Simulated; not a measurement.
# Simulated STM of Co monolayer on Al(111), started antiferromagnetic, part 2 of 3

Wanted: filled- and empty-state images of Co monolayer on Al(111), started antiferromagnetic.

Plane-wave DFT, PBE, built-in PAW (the session's first sound run).

So far. Step 2 (Relaxation): The work function of the upper face is 4.51 eV.

In doubt: warnings of the run leave room for a lower electronic state, so energies may not be the lowest and differences between runs may mislead.

## 3. Images and spectra

This step: plane-wave DFT, PBE, built-in PAW; Tersoff-Hamann images.

In the Tersoff-Hamann model the current follows the density of the states between the Fermi level and the bias, at the tip's place. That density is a faint tail, so the mesh is dense, empty bands are added and converged tightly, and narrow windows give the spectrum.

File input.yaml:

```yaml
crystal:
  lattice:
    - [5.7275649276, 0.0, 0.0]
    - [1.4318912319, 2.4801083646, 0.0]
    - [0.0, 0.0, 26.3530743609]
  atoms:
    - { symbol: Al, position: [0.33333333, 0.66666667, 0.3225430128] }
    - { symbol: Al, position: [0.83333333, 0.66666667, 0.3225430128] }
    - { symbol: Al, position: [0.0, 0.0, 0.4112715064] }
    - { symbol: Al, position: [0.5, 0.0, 0.4112715064] }
    - { symbol: Al, position: [0.1680356217, 0.3333245826, 0.4982678525] }
    - { symbol: Al, position: [0.6680355502, 0.3333246564, 0.4982678865] }
    - { symbol: Al, position: [0.3373317434, 0.6651989272, 0.5870058354] }
    - { symbol: Al, position: [0.8373319308, 0.6651987346, 0.5870057366] }
    - { symbol: Co, position: [0.0034820277, -0.0010936956, 0.6527483585], spin: 3.0 }
    - { symbol: Co, position: [0.5034824101, -0.0010940805, 0.6527485158], spin: -3.0 }
magnetization:
  spin_polarized: true
kpoints:
  mp_grid: { grid: [12, 24, 1] }
hamiltonian:
  xc: pbe
scf:
  occupations: { method: fermi_dirac, width: 0.05 }
  convergence: { dr2_threshold: 1.0e-09 }
  n_extra_bands: 22
efield:
  axis: 3
  dipole_correction: true
  ramp_position: 0.97
  ramp_width: 0.06
output:
  band_densities:
    - { e_range: [-0.1, 0] }
    - { e_range: [-0.5, 0] }
    - { e_range: [-1.0, 0] }
    - { e_range: [0, 0.1] }
    - { e_range: [0, 0.5] }
    - { e_range: [0, 1.0] }
    - { e_range: [-2.0, -1.8] }
    - { e_range: [-1.8, -1.6] }
    - { e_range: [-1.6, -1.4] }
    - { e_range: [-1.4, -1.2] }
    - { e_range: [-1.2, -1.0] }
    - { e_range: [-1.0, -0.8] }
    - { e_range: [-0.8, -0.6] }
    - { e_range: [-0.6, -0.4] }
    - { e_range: [-0.4, -0.2] }
    - { e_range: [-0.2, 0.0] }
    - { e_range: [0.0, 0.2] }
    - { e_range: [0.2, 0.4] }
    - { e_range: [0.4, 0.6] }
    - { e_range: [0.6, 0.8] }
    - { e_range: [0.8, 1.0] }
    - { e_range: [1.0, 1.2] }
    - { e_range: [1.2, 1.4] }
    - { e_range: [1.4, 1.6] }
    - { e_range: [1.6, 1.8] }
    - { e_range: [1.8, 2.0] }
  band_residual_tolerance: 0.0001
  dos: { projected: true, e_range: [-5, 4] }
  write_potential: true
  write_density: true
  volumetric_format: npy
```

The run is started by

```sh
$ dft run input.yaml --threads 2 --pin off --max-ram 3072MiB --backend cpu --events-out ev --progress --plain --runs-dir out
```

Numbers of over 12 decimals in the logs are rounded to 6 here.

The log of the run:

```text
[...]
Crystal: 10 atoms, lattice volume = 374.345 Å³
Basis set: ecut = 420 eV, 7333 PW (Γ)
Bands: 51, of which v1, the nominal top of the filled ones, is band 29 counted from 1 (28 counted from 0)
Symmetry: 1 space group operations
k-points: 146 of 288 (time reversal used)
[...]
Starting moments: Σ|m| = 6 μB on 2 of 10 sites
[...]
SCF iter   1: F=—  HF=-14549.832016 eV  |F-HF|=—  |Δ(HF+E_count)|=         —  Δρ=4.69e-2 (↑4.69e-2 ↓4.69e-2)  dr2=2.04e1  dr2_m=7.01e0  M=-0.000 μB ∫|m|=3.313 μB  β_m=0.30  ethr=3.10e-3  p=-0.000 e·Å  D=-8.28e-8 V/Å  ΔV_dip=0.00 eV  dr2_dipole=4.60e0  V_vac-E_F(+/−)=6.88/6.88 eV  ⟨swp⟩=8.6  Hψ=81724  notcnv=0  defer=1644
[...]
SCF iter  16: F=-14549.581978 eV  HF=-14549.581978 eV  |F-HF|=3.53e-10  |Δ(HF+E_count)|=  9.28e-11  Δρ=1.86e-7 (↑1.86e-7 ↓1.28e-7)  dr2=4.01e-10  dr2_m=1.61e-11  M=-0.000 μB ∫|m|=2.354 μB  ethr=1.38e-12  p=-0.041 e·Å  D=-1.97e-2 V/Å  ΔV_dip=0.52 eV  dr2_dipole=2.99e-11  V_vac-E_F(+/−)=4.51/3.99 eV  ⟨swp⟩=22.6  Hψ=108467  notcnv=0
SCF 1 converged in 16 iterations: F = -14549.581978 eV  dr2 = 4.01e-10
[...]
WARN: The input density's exchange-correlation potential varies sharply where the density is thin. Do not read a vacuum level from v_tot or v_xc, or from such a field of the output density. On a cell that repeats whose density bears no net charge and no dipole along the vacuum's axis use v_es (v_loc + v_h of the components); under efield.dipole_correction with no amplitude use v_es + v_field, which holds any external [...]
SCF converged after 16 iterations
the last check of whether an eigenvalue changes by more than its tolerance under the output density was not made (no_room)
Magnetization: -0.0000 μB (29.0000 up, 29.0000 down)
Absolute magnetization: 2.3567 μB (∫|ρ↑−ρ↓|, with the PAW one-centre terms)
[...]
Per-site moments (μB) at R_I (Å): [(0.00671752, 1.181310), (-0.00671763, 1.181310), (-0.00123929, 1.164352), (0.00123922, 1.164352), (-0.00338275, 1.164352), (0.00338261, 1.164352), (0.0089064, 0.987418), (-0.00890602, 0.987417), (0.985010, 0.987417), (-0.985027, 0.987418)]
Free energy (F): -14549.581978 eV
[...]
Internal energy: -14549.524409 eV  (E = F + TS)
E sigma→0 (E₀):  -14549.553193 eV
Entropy (-TS):   -0.057569 eV (-5.757 meV/atom)
Fermi energy:    1.376203 eV
Dipole field:    D = -0.019747 V/Å  (p = -0.040853 e·Å, saw-weighted, corrected)
Work function:   Φ+ = 4.5063 eV   Φ− = 3.9859 eV
[...]
--- Band table (eV; the first three rows and the last of 292) ---
  k-point 0 ↑: bands = [... 25 lower, 0.4094, 0.8746, 0.9473, 1.1262, 1.4240, 1.6887, 1.7941, 2.0776, ... 18 higher]
  k-point 1 ↑: bands = [... 25 lower, 0.4897, 0.7781, 1.0438, 1.0927, 1.3593, 1.7613, 1.8190, 2.1454, ... 18 higher]
  k-point 2 ↑: bands = [... 25 lower, 0.6488, 0.7106, 1.0085, 1.1327, 1.3352, 1.7351, 1.9706, 2.2940, ... 18 higher]
  k-point 145 ↓: bands = [... 25 lower, 0.5840, 0.7868, 0.8134, 1.1304, 1.4523, 1.7995, 1.9654, 2.0603, ... 18 higher]
--- Band densities, each state counted as filled ---
  window                                       electrons  max residual (eV)  cut levels
  e_range: [-0.1, 0]                 0.347222 + 0.347222             5.5e-6           0
  e_range: [-0.5, 0]                 2.121528 + 2.121528             5.5e-6           0
  e_range: [-1, 0]                   4.902778 + 4.902778             5.5e-6           0
  e_range: [0, 0.1]                  0.350694 + 0.350694             6.3e-6           0
  e_range: [0, 0.5]                  1.736111 + 1.736111             1.2e-5           0
  e_range: [0, 1]                    3.128472 + 3.128472             5.0e-5           0
  e_range: [-2, -1.8]                1.083333 + 1.083333             3.9e-6           0
  e_range: [-1.8, -1.6]              0.677083 + 0.677083             2.0e-6           0
  e_range: [-1.6, -1.4]              0.972222 + 0.972222             3.8e-6           0
  e_range: [-1.4, -1.2]              1.083333 + 1.083333             2.5e-6           0
  e_range: [-1.2, -1]                1.093750 + 1.093750             3.8e-6           0
  e_range: [-1, -0.8]                1.104167 + 1.104167             4.3e-6           0
  e_range: [-0.8, -0.6]              1.024306 + 1.024306             3.9e-6           0
  e_range: [-0.6, -0.4]              1.125000 + 1.125000             4.0e-6           0
  e_range: [-0.4, -0.2]              1.024306 + 1.024306             4.2e-6           0
  e_range: [-0.2, 0]                 0.625000 + 0.625000             5.5e-6           0
  e_range: [0, 0.2]                  0.750000 + 0.750000             1.2e-5           0
  e_range: [0.2, 0.4]                0.687500 + 0.687500             1.2e-5           0
  e_range: [0.4, 0.6]                0.659722 + 0.659722             5.0e-5           0
  e_range: [0.6, 0.8]                0.479167 + 0.479167             4.8e-5           0
  e_range: [0.8, 1]                  0.552083 + 0.552083             4.9e-5           0
  e_range: [1, 1.2]                  0.434028 + 0.434028             5.0e-5           0
  e_range: [1.2, 1.4]                0.451389 + 0.451389             4.7e-5           0
  e_range: [1.4, 1.6]                0.545139 + 0.545139             4.6e-5           0
  e_range: [1.6, 1.8]                0.656250 + 0.656250             4.5e-5           0
  e_range: [1.8, 2]                  0.322917 + 0.322917             3.1e-5           0
```

Wall time 8.3 min (2 threads of Arm Neoverse V2, shared host); peak memory 2.5 GiB; 16 min of CPU time.

The column dr2 measures how far the density is from self-consistency, as an energy; F and HF (Harris–Foulkes) agree once it is small.

Numbers from this step:

- energy at zero smearing: -14549.5532 eV
- work function, upper face: 4.506 eV
- work function, lower face: 3.986 eV
- decay constant at -0.1 V: 1.131 Å⁻¹
- decay constant at -0.5 V: 1.152 Å⁻¹
- decay constant at -1 V: 1.177 Å⁻¹
- decay constant at +0.1 V: 1.164 Å⁻¹
- decay constant at +0.5 V: 1.079 Å⁻¹
- decay constant at +1 V: 1.010 Å⁻¹

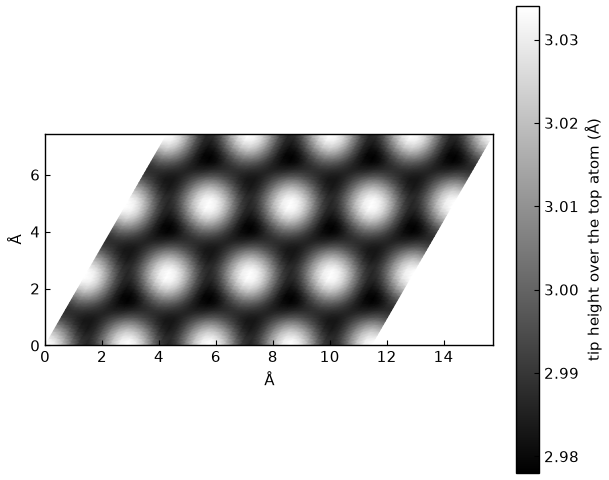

Tip height over the top atom over a1 and a2. Constant current at the density 6.461e-04 e/Å^3, sample bias +1 V. The cell is repeated, with its origin at the lower left corner.

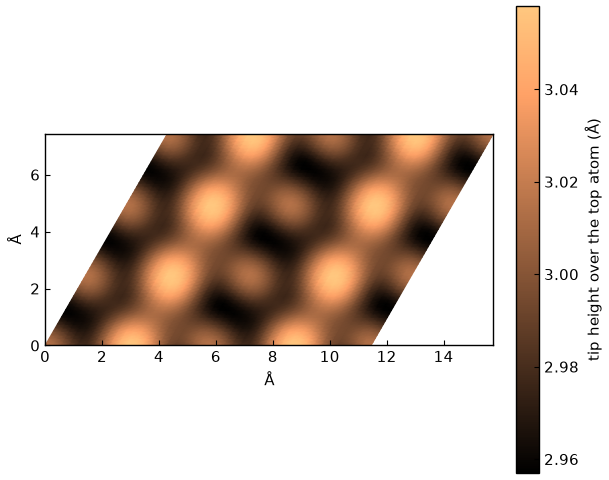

Tip height over the top atom over a1 and a2. Constant current at the density 3.159e-05 e/Å^3, sample bias -0.1 V, tip polarisation 0.4 along the up spin. The cell is repeated, with its origin at the lower left corner.

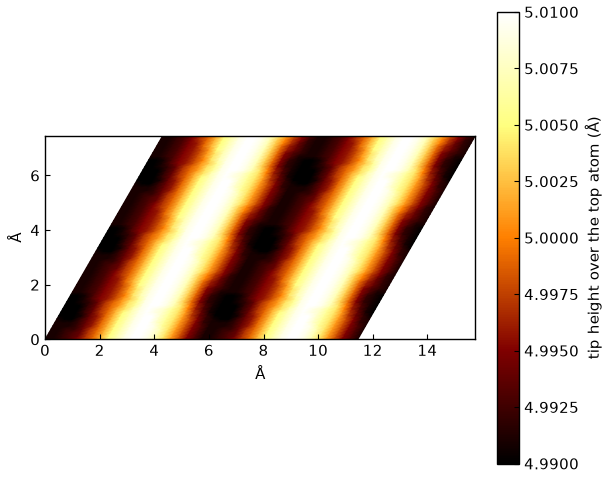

Tip height over the top atom over a1 and a2. Constant current at the density 3.424e-07 e/Å^3, sample bias -0.1 V, tip polarisation 0.4 along the up spin. The cell is repeated, with its origin at the lower left corner.

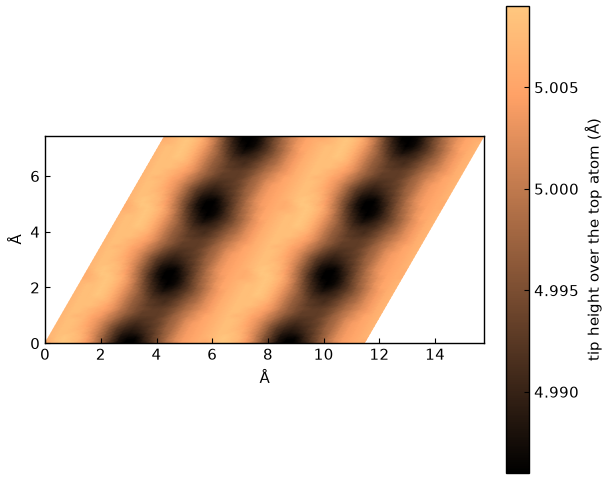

Tip height over the top atom over a1 and a2. Constant current at the density 3.134e-06 e/Å^3, sample bias -1 V, tip polarisation 0.4 along the up spin. The cell is repeated, with its origin at the lower left corner.

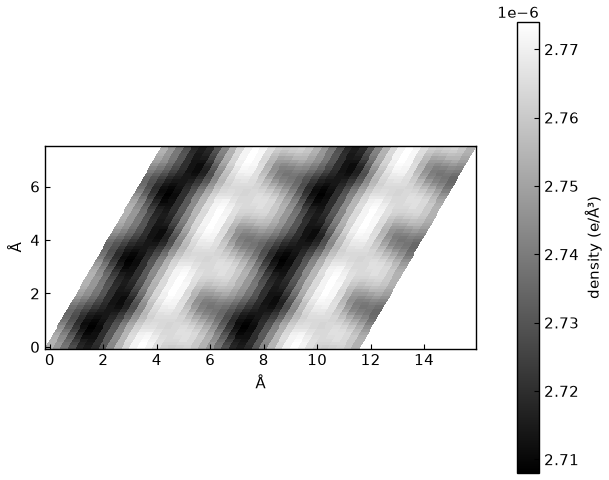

Density over a1 and a2. Constant height 5 Å over the top atom, sample bias +0.5 V, tip polarisation 0.4 along the up spin. The cell is repeated, with its origin at the lower left corner.

The local density of states 4 A over the top atom by energy, zero at the Fermi level; values in e/(Å³ eV):

```
energy (eV)  mean over the cell  over the first top atom  over the second top atom  over Co (atom 9)  over Al (atom 7)
      -1.90              6.4e-6                   6.5e-6                    6.5e-6            6.5e-6            6.4e-6
      -1.70              8.4e-6                   8.2e-6                    8.2e-6            8.2e-6            8.4e-6
      -1.50              1.7e-5                   1.7e-5                    1.7e-5            1.7e-5            1.8e-5
      -1.30              3.8e-5                   3.8e-5                    3.8e-5            3.8e-5            3.8e-5
      -1.10              2.8e-5                   2.7e-5                    2.7e-5            2.7e-5            2.8e-5
      -0.90              3.7e-5                   3.7e-5                    3.7e-5            3.7e-5            3.8e-5
      -0.70              4.6e-5                   4.5e-5                    4.5e-5            4.5e-5            4.6e-5
      -0.50              3.1e-5                   3.0e-5                    3.0e-5            3.0e-5            3.2e-5
      -0.30              2.3e-5                   2.2e-5                    2.2e-5            2.2e-5            2.3e-5
      -0.10              3.1e-5                   3.2e-5                    3.2e-5            3.2e-5            3.1e-5
      -0.05              3.4e-5                   3.4e-5                    3.4e-5            3.4e-5            3.3e-5
       0.05              2.6e-5                   2.7e-5                    2.7e-5            2.7e-5            2.5e-5
       0.10              3.0e-5                   3.1e-5                    3.1e-5            3.1e-5            2.9e-5
       0.30              7.3e-5                   7.5e-5                    7.5e-5            7.5e-5            7.3e-5
       0.50              1.1e-4                   1.1e-4                    1.1e-4            1.1e-4            1.0e-4
       0.70              1.2e-4                   1.2e-4                    1.2e-4            1.2e-4            1.1e-4
       0.90              1.2e-4                   1.2e-4                    1.2e-4            1.2e-4            1.2e-4
       1.10              1.8e-4                   1.9e-4                    1.9e-4            1.9e-4            1.8e-4
       1.30              1.8e-4                   1.8e-4                    1.8e-4            1.8e-4            1.7e-4
       1.50              1.3e-4                   1.3e-4                    1.3e-4            1.3e-4            1.2e-4
       1.70              2.8e-4                   2.8e-4                    2.8e-4            2.8e-4            2.7e-4
       1.90              1.5e-4                   1.5e-4                    1.5e-4            1.5e-4            1.5e-4
```

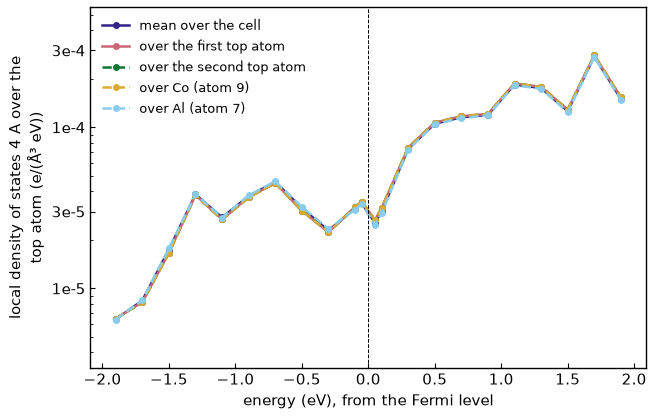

Local density of states 4 A over the top atom against energy.

The spin polarisation of the vacuum states at 4 A by energy, zero at the Fermi level:

```
energy (eV)  mean over the cell  over the first top atom  over the second top atom  over Co (atom 9)  over Al (atom 7)
      -1.90              1.2e-5                  -0.0835                    0.0835           -0.0835             0.146
      -1.70              9.1e-6                   -0.136                     0.136            -0.136             0.181
      -1.50              1.4e-6                    0.186                    -0.186             0.186           -0.0835
      -1.30             -3.6e-6                    0.326                    -0.326             0.326            -0.198
      -1.10             -2.5e-6                    0.121                    -0.121             0.121           -0.0436
      -0.90             -2.6e-6                   0.0797                   -0.0797            0.0797            0.0153
      -0.70              2.3e-6                    0.131                    -0.131             0.131            0.0251
      -0.50              1.5e-5                    0.117                    -0.117             0.117            0.0439
      -0.30             -3.4e-6                    0.111                    -0.111             0.111            0.0992
      -0.10             -5.6e-6                  -0.0486                    0.0486           -0.0486           -0.0211
      -0.05             -4.1e-6                  -0.0798                    0.0798           -0.0798            0.0120
       0.05             -2.9e-6                   0.0152                   -0.0152            0.0152           -0.0234
       0.10             -1.5e-6                   0.0396                   -0.0396            0.0396           -0.0285
       0.30             -7.6e-7                   0.0473                   -0.0473            0.0473           -0.0461
       0.50             -3.1e-6                  -0.0335                    0.0335           -0.0335           -0.0137
       0.70             -1.3e-6                  -0.0411                    0.0411           -0.0411            0.0225
       0.90             -3.9e-6                  -0.0191                    0.0191           -0.0191           -4.9e-4
       1.10             -1.6e-6                  0.00205                  -0.00205           0.00205          -0.00550
       1.30              1.3e-6                 -0.00865                   0.00866          -0.00865          -0.00802
       1.50             -2.0e-6                  -0.0675                    0.0675           -0.0675            0.0513
       1.70              1.1e-6                  -0.0550                    0.0550           -0.0550            0.0291
       1.90              2.4e-7                  -0.0798                    0.0798           -0.0798            0.0429
```

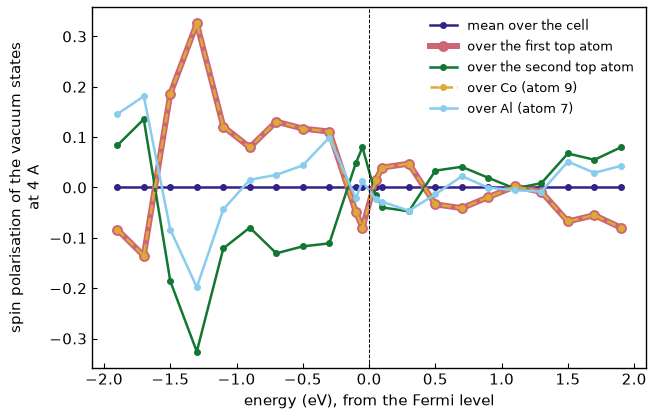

Spin polarisation of the vacuum states at 4 A, plotted against energy.

States from -0.5 to 0 eV. Planar mean of the window's density against height over the top atom:

```
height over the top atom (Å)  planar mean of the window's density (e/Å³)
                        1.50                                     0.00431
                        1.75                                     0.00241
                        2.00                                     0.00134
                        2.25                                      7.5e-4
                        2.50                                      4.2e-4
                        2.75                                      2.4e-4
                        3.00                                      1.4e-4
                        3.25                                      7.7e-5
                        3.50                                      4.4e-5
                        3.75                                      2.5e-5
                        4.00                                      1.4e-5
                        4.25                                      7.8e-6
                        4.50                                      4.3e-6
                        4.75                                      2.4e-6
                        5.00                                      1.4e-6
                        5.25                                      7.5e-7
                        5.50                                      4.2e-7
                        5.75                                      2.3e-7
                        6.00                                      1.3e-7
                        6.25                                      7.2e-8
                        6.50                                      4.0e-8
                        6.75                                      2.2e-8
                        7.00                                      1.2e-8
                        7.25                                      6.5e-9
```

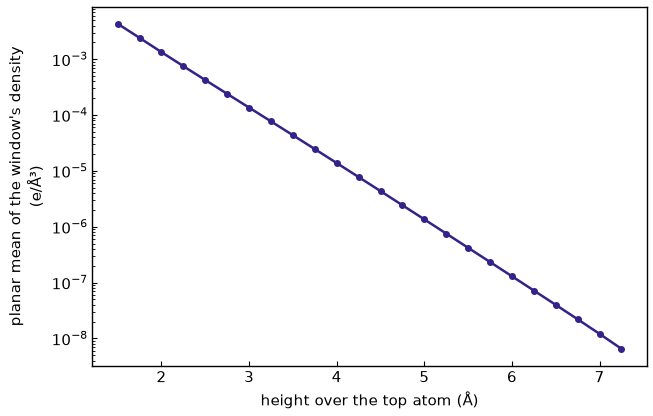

Planar mean of the window's density against height over the top atom.

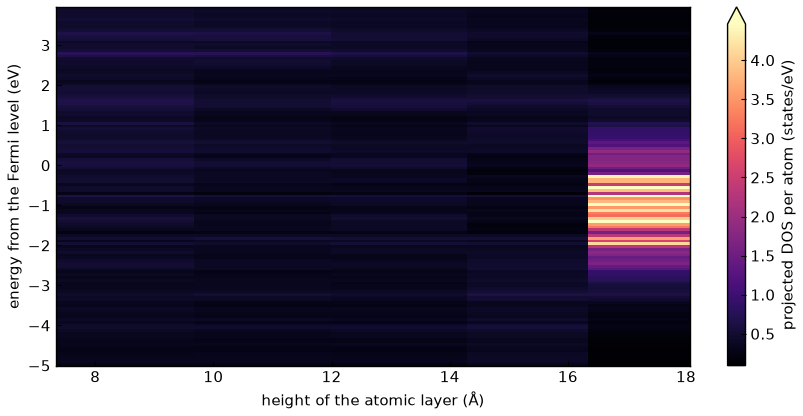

Projected DOS per atom over height of the atomic layer and energy from the Fermi level. Layers: Al2 Al2 Al2 Al2 Co2 from below.

Site moment by atom:

```
atom  site moment (μB)
 Al1             0.007
 Al2            -0.007
 Al3            -0.001
 Al4             0.001
 Al5            -0.003
 Al6             0.003
 Al7             0.009
 Al8            -0.009
 Co9             0.985
Co10            -0.985
```

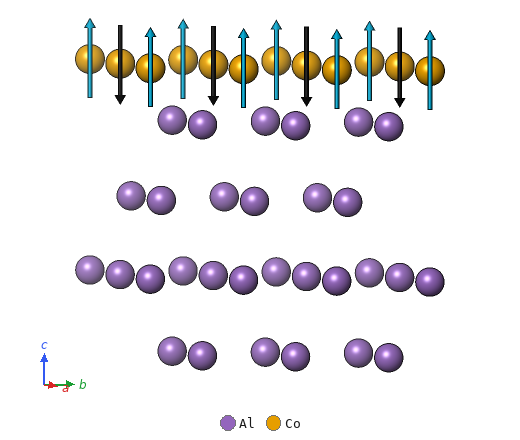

Site moment as arrows, the longest 0.985 μB. Up and down stand for the sign. Arrows give size and sign along the axis of quantisation, drawn up and down the page. The two directions have two colours. 1×3×1 cells are drawn. Some periodic images of atoms are drawn too.

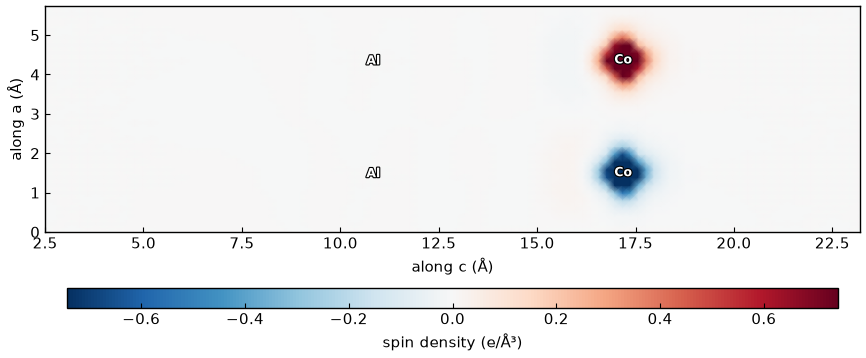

Spin density in the ca plane at fractional y = 0.000, with atoms of Al and Co within 0.2 Å of it. The map starts off the cell's origin, so that atoms lie inside it. The far vacuum is left out of the map.

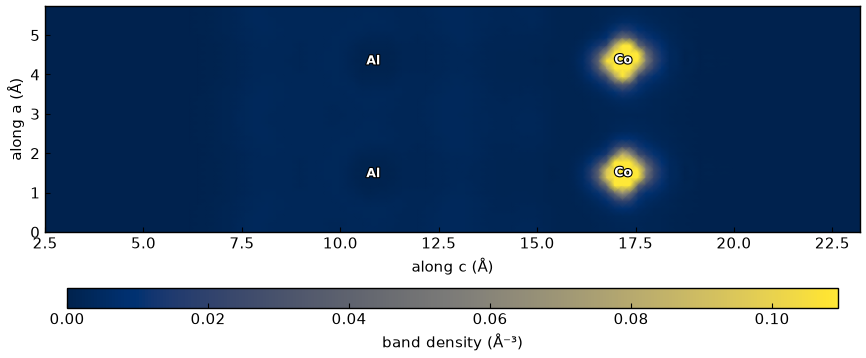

Band density in the ca plane at fractional y = 0.000, with atoms of Al and Co within 0.2 Å of it. The map starts off the cell's origin, so that atoms lie inside it. The far vacuum is left out of the map.

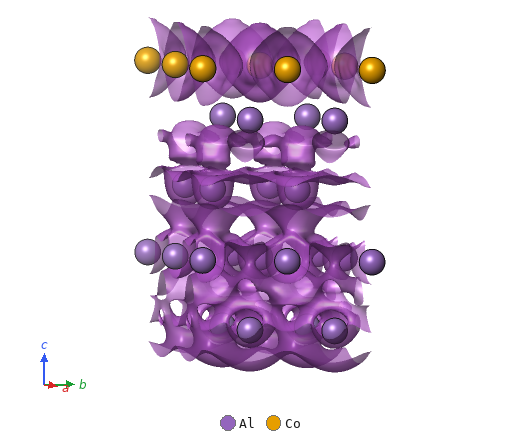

Surface of band density = 0.0027 Å⁻³, which holds about 70 % of the integral of its size. 1×2×1 cells are drawn.

(Part 2 of 3 ends here.)

[Logs are printed without paths, hosts, clocks, repeated set-up lines and the standing remarks that a program may print on its own settings, such as how far it seeks lower states.]

[Hosts, paths, dates, database ids (printed as entryN), source tags and the programs' standing remarks are cut or masked in the printed files.]
